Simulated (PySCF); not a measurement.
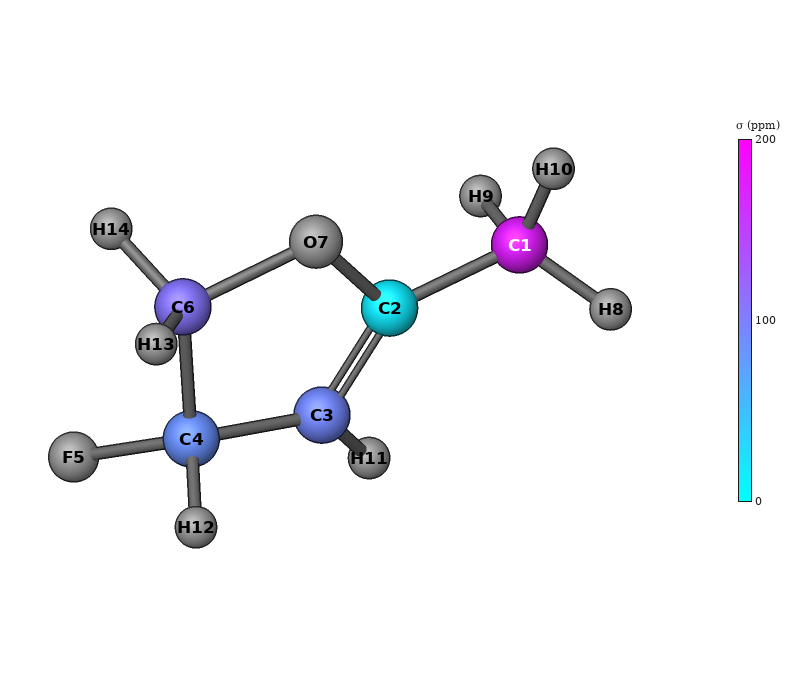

Atoms are coloured by their isotropic NMR shieldings (C only, the others grey). Geometry: a frame of a GFN2-xTB molecular-dynamics simulation, not a minimum. Properties computed with GIAO PBE0/pcSseg-1 NMR shielding, non-relativistic, gas phase (PySCF 2.14.0).

List the isotropic NMR shieldings of the C atoms.

```tsv
atom	σ (ppm)
C1	175.4
C2	15.6
C3	92.1
C4	85.0
C6	106.4
```

Timing: the PBE0/pcSseg-1 NMR shielding run behind this (14 atoms in its input) took 16 s (wall time) on one thread of AMD EPYC 7R43, with a peak memory of 0.77 GiB. The host was shared, so the time is rough.
